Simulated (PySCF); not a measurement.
```xyz
10

C    -1.4217   -0.5192   -0.0383
Ge    0.0824    0.7552   -0.1035
C     1.8129   -0.2015    0.1887
O     2.5012   -0.0674    1.1604
H    -1.2897   -1.3048   -0.7788
H    -1.4879   -0.9818    0.9433
H    -2.3600   -0.0110   -0.2418
H    -0.0664    1.8390    0.9234
H     0.1166    1.4050   -1.4636
H     2.1215   -0.9089   -0.6122
```

Geometry: GFN2-xTB.

All numbers below come from PBE0/def2-SVPD, SCF density, gas phase (PySCF 2.14.0).

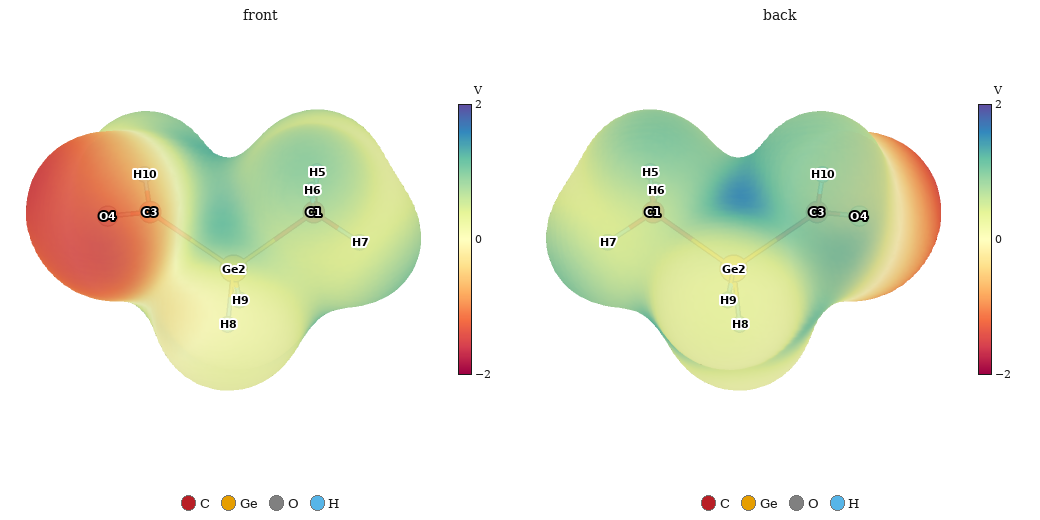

C2H6GeO. The electrostatic potential painted on the density surface at 0.002 e/bohr³, seen from the front and from behind; the colour scale runs from red (negative) to blue (positive).

**Where is the surface potential most negative and most positive?**

The most negative region (about −1.5 V) lies over O4, the most positive (about +1.5 V) over Ge2. O4 is a likely acceptor of a hydrogen bond.

**How polar is the molecule by this calculation?**

Its dipole moment is 2.68 D.

Time and hardware: the TDDFT PBE0/def2-SVPD run behind this (10 atoms in its input) took 16 s on one thread of Arm Neoverse V1, with a peak memory of 0.64 GiB. The host was shared, so the time is rough.
